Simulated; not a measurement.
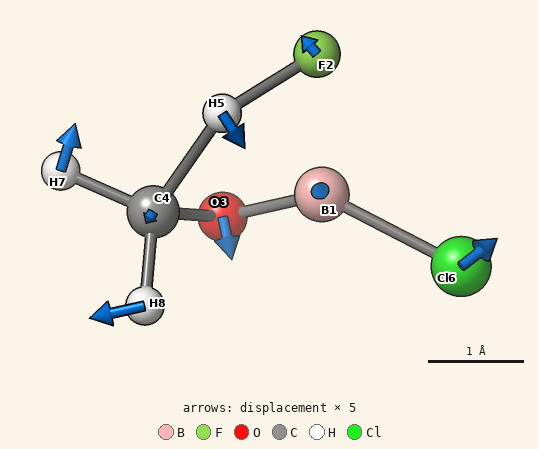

This is a constrained relaxation of CH3BClFO. The starting structure is drawn; blue arrows show the displacements, magnified 5 times. The two geometries are superimposed by the best rigid fit.

Style: ball-and-stick. Shown at a tilt.

The reaction that was planned forms F2–H5, B1–C4 and breaks B1–F2, C4–H5 (atoms numbered from 1 in input order).

All numbers below come from RKS PBE0-D4/def2-SVP. Settings: held fixed: the distance between atoms 2 (F) and 5 (H), the distance between atoms 1 (B) and 4 (C), the distance between atoms 1 (B) and 2 (F), the distance between atoms 4 (C) and 5 (H), counting from 1; force threshold 0.08 eV/Å; at most 120 steps.

Q: What happened in the run?

A: The optimiser took 4 steps. H8 moves most after the best rigid fit: 0.12 Å. By element the largest moves are H 0.12 Å, Cl 0.11 Å, O 0.10 Å, F 0.05 Å, B 0.04 Å, C 0.03 Å. Some distances before and after: B1–H5 1.753 → 1.647 Å, B1–Cl6 1.683 → 1.729 Å, B1–O3 1.305 → 1.320 Å, C4–H7 1.087 → 1.100 Å. Bond angles that change, for instance: O3–B1–Cl6 136.7° → 131.9°, H5–C4–H7 104.7° → 101.2°, O3–C4–H7 106.3° → 108.7°. The run took of the order of 17 core-seconds on a shared host.
